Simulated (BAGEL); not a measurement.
# A workflow on C3H6 (propene)

We compute the energy (HF/def2-SVP), then the energy (NEVPT2(2,2)/def2-SVP), then a single-point energy (CASPT2(2,2)/def2-SVP) of C3H6 (propene). 

Program for the calculation: BAGEL 1.2.2.

1 further run of the same task is left out (set aside as unsound or not needed).

**1. Starting point**

C3H6: 9 atoms, total charge 0, spin state singlet. As SMILES, `C=CC`. The C2–C3 distance was set to 3.426 Å, away from the relaxed value. At this shape a bond of the SMILES string is far longer than usual.

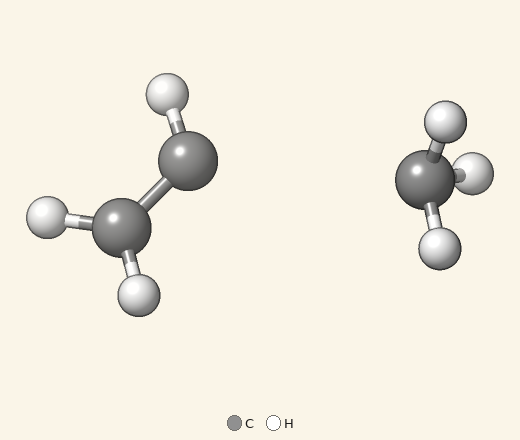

Viewed from a chosen angle; carbon grey, hydrogen white.

**2. The energy at HF/def2-SVP (density fitting with svp-jkfit) (run 1)**

File job.json:

```json
{ "bagel": [

{
  "title": "molecule",
  "basis": "svp",
  "df_basis": "svp-jkfit",
  "angstrom": true,
  "geometry": [
    { "atom": "C", "xyz": [      -1.892878,       1.606953,      -2.015117 ] },
    { "atom": "C", "xyz": [      -0.605878,       1.319153,      -1.882317 ] },
    { "atom": "C", "xyz": [       0.744900,      -0.543600,       0.656400 ] },
    { "atom": "H", "xyz": [      -2.628278,       1.255553,      -1.297517 ] },
    { "atom": "H", "xyz": [      -2.258978,       2.202653,      -2.843117 ] },
    { "atom": "H", "xyz": [       0.093522,       1.694353,      -2.627217 ] },
    { "atom": "H", "xyz": [       1.261600,      -1.425300,       0.264300 ] },
    { "atom": "H", "xyz": [       1.490400,       0.033400,       1.212800 ] },
    { "atom": "H", "xyz": [      -0.021900,      -0.879100,       1.357300 ] }
  ]
},

{
  "title": "hf"
},

{
  "title": "print",
  "file": "orbitals.molden",
  "orbitals": true
}

]}
```

The run is started by

```
$ BAGEL_NUM_THREADS=1 BAGEL job.json > job.out
```

What it wrote:

```text
* using 1 threads per process

  ===============================================================
  ===============================================================

  *** Geometry ***

  { "atom" : "C", "xyz" : [     -3.577021,      3.036701,     -3.808019 ] },
  { "atom" : "C", "xyz" : [     -1.144943,      2.492838,     -3.557064 ] },
  { "atom" : "C", "xyz" : [      1.407657,     -1.027255,      1.240416 ] },
[... 5 lines of this table left out ...]
  { "atom" : "H", "xyz" : [     -0.041385,     -1.661258,      2.564925 ] },

  Number of auxiliary basis functions:      333

  Since a DF basis is specified, we compute 2- and 3-index integrals:
    o Being stored without compression. Storage requirement is 0.014 GB

  Number of basis functions:       72
  Number of electrons      :       24

    * METHOD: MOLECULE                             0.06

  *** RHF ***

  === Nuclear Repulsion ===
    55.3999097464

      * DIIS with orbital gradients will be used.

  === RHF iteration (svp) ===
      0       -116.51467970          0.01913011           0.01
      1       -116.55706237          0.02042710           0.01
      2       -116.70496807          0.00386578           0.01
[... 10 lines of this table left out ...]
     13       -116.71430666          0.00000001           0.01
    * SCF iteration converged.

    * Permanent dipole moment:
           (   -0.130771,     0.194427,    -0.267589) a.u.

    * METHOD: HF                                   0.16

    * METHOD: PRINT                                0.01

  ===============================================================
```

Wall time 0.38 s (1 thread of AMD EPYC 9R45 (Zen 5), shared host); peak memory 0.15 GiB.

**3. A single-point energy at NEVPT2(2,2)/def2-SVP (density fitting with svp-jkfit) (run 2)**

File input.json:

```json
{ "bagel" : [

{
  "title" : "molecule",
  "basis" : "svp",
  "df_basis" : "svp-jkfit",
  "angstrom" : true,
  "geometry" : [
    { "atom" : "C", "xyz" : [      -1.892878,       1.606953,      -2.015117 ] },
    { "atom" : "C", "xyz" : [      -0.605878,       1.319153,      -1.882317 ] },
    { "atom" : "C", "xyz" : [       0.744900,      -0.543600,       0.656400 ] },
    { "atom" : "H", "xyz" : [      -2.628278,       1.255553,      -1.297517 ] },
    { "atom" : "H", "xyz" : [      -2.258978,       2.202653,      -2.843117 ] },
    { "atom" : "H", "xyz" : [       0.093522,       1.694353,      -2.627217 ] },
    { "atom" : "H", "xyz" : [       1.261600,      -1.425300,       0.264300 ] },
    { "atom" : "H", "xyz" : [       1.490400,       0.033400,       1.212800 ] },
    { "atom" : "H", "xyz" : [      -0.021900,      -0.879100,       1.357300 ] }
  ]
},

{
  "title" : "hf"
},

{
  "title" : "nevpt2",
  "nstate" : 1,
  "nact" : 2,
  "nclosed" : 11,
  "active" : [12, 13],
  "maxiter" : 200,
  "natocc" : true,
  "ncore" : 3
},

{
  "title" : "print",
  "file" : "orbitals.molden",
  "orbitals" : true
}

]}
```

The run is started by

```
$ BAGEL_NUM_THREADS=1 BAGEL input.json > input.out
```

What it wrote:

```text
* using 1 threads per process

  ===============================================================
  ===============================================================

  *** Geometry ***

  { "atom" : "C", "xyz" : [     -3.577021,      3.036701,     -3.808019 ] },
  { "atom" : "C", "xyz" : [     -1.144943,      2.492838,     -3.557064 ] },
  { "atom" : "C", "xyz" : [      1.407657,     -1.027255,      1.240416 ] },
[... 5 lines of this table left out ...]
  { "atom" : "H", "xyz" : [     -0.041385,     -1.661258,      2.564925 ] },

[... 23 lines left out ...]
    * SCF iteration converged.
[... 1 line left out ...]
    * Permanent dipole moment:
[... 28 lines left out ...]
    * Second-order optimization converged. *
[... 9 lines left out ...]
     * ci vector, state   0, <S^2> = 0.0000
       2.     0.8055154678
       .2    -0.5925747474

  === DF-NEVPT2 calculation ===

    * 3-index integral transformation done
    * assembly done

      NEVPT2 correlation energy:   -0.3762238439      0.05

          (+0)     -0.2989286379
          (+0)'    -0.0116099093
          (+1)     -0.0138937815
          (+1)'    -0.0000000000
          (+2)     -0.0001029152
          (-1)     -0.0514822312
          (-1)'     0.0000000000
          (-2)     -0.0002063688

      NEVPT2 total energy:       -117.2175961294

    * METHOD: NEVPT2                               0.42

    * METHOD: PRINT                                0.01

  ===============================================================
```

Wall time 0.8 s (1 thread of AMD EPYC 9R45 (Zen 5), shared host); peak memory 0.15 GiB.

**4. A single-point energy at CASPT2(2,2)/def2-SVP (density fitting with svp-jkfit) (run 3)**

File job.json:

```json
{ "bagel" : [

{
  "title" : "molecule",
  "basis" : "svp",
  "df_basis" : "svp-jkfit",
  "angstrom" : true,
  "geometry" : [
    { "atom" : "C", "xyz" : [   -1.892878,    1.606953,   -2.015117 ] },
    { "atom" : "C", "xyz" : [   -0.605878,    1.319153,   -1.882317 ] },
    { "atom" : "C", "xyz" : [    0.744900,   -0.543600,    0.656400 ] },
    { "atom" : "H", "xyz" : [   -2.628278,    1.255553,   -1.297517 ] },
    { "atom" : "H", "xyz" : [   -2.258978,    2.202653,   -2.843117 ] },
    { "atom" : "H", "xyz" : [    0.093522,    1.694353,   -2.627217 ] },
    { "atom" : "H", "xyz" : [    1.261600,   -1.425300,    0.264300 ] },
    { "atom" : "H", "xyz" : [    1.490400,    0.033400,    1.212800 ] },
    { "atom" : "H", "xyz" : [   -0.021900,   -0.879100,    1.357300 ] }
  ]
},
{ "title" : "hf", "charge" : 0 },
{ "title" : "casscf", "nstate" : 1, "nact" : 2, "nclosed" : 11, "charge" : 0, "active" : [12, 13], "maxiter" : 200, "natocc" : true },
{ "title" : "print", "file" : "orbitals.molden", "orbitals" : true },
{ "title" : "smith", "method" : "caspt2", "ms" : true, "xms" : true, "sssr" : true, "shift" : 0.2, "shift_imag" : true, "ncore" : 3 }

]}
```

The run is started by

```
$ BAGEL_NUM_THREADS=1 BAGEL job.json > job.out
```

What it wrote:

```text
* using 1 threads per process

  ===============================================================
  ===============================================================

  *** Geometry ***

  { "atom" : "C", "xyz" : [     -3.577021,      3.036701,     -3.808019 ] },
  { "atom" : "C", "xyz" : [     -1.144943,      2.492838,     -3.557064 ] },
  { "atom" : "C", "xyz" : [      1.407657,     -1.027255,      1.240416 ] },
[... 5 lines of this table left out ...]
  { "atom" : "H", "xyz" : [     -0.041385,     -1.661258,      2.564925 ] },

[... 25 lines left out ...]
    * Permanent dipole moment:
[... 37 lines left out ...]
     * ci vector, state   0, <S^2> = 0.0000
[... 21 lines left out ...]
       #      aibj      arbs      arbi      airj      risj      airs      arst      rist         Etot      error   time
[... 7 lines left out ...]
      ------------------------------------------------------------------------------------------------------------------

    * CASPT2 energy : state  0     -117.2263993392
        w/o shift correction       -117.2237960873
        reference weight              0.8761416141

    * METHOD: SMITH                                0.12

  ===============================================================
```

It took 0.86 s on 1 thread of AMD EPYC 9R45 (Zen 5), shared host; peak memory 0.15 GiB.

**5. What came out**

| quantity | value |
| --- | --- |
| run 1, HF/def2-SVP: total energy | -116.71431 Eh |
| run 1, HF/def2-SVP: dipole moment | 0.90 D |
| run 1, HF/def2-SVP: HOMO energy | -7.38 eV |
| run 1, HF/def2-SVP: LUMO energy | -0.62 eV |
| run 1, HF/def2-SVP: HOMO–LUMO gap | 6.76 eV |
| run 2, NEVPT2(2,2)/def2-SVP: total energy | -117.21760 Eh |
| run 3, CASPT2(2,2)/def2-SVP: total energy | -117.22640 Eh |

One bond (run 1, HF/def2-SVP) is far stretched, which a spin-restricted single reference describes badly; a broken-symmetry solution may lie lower.
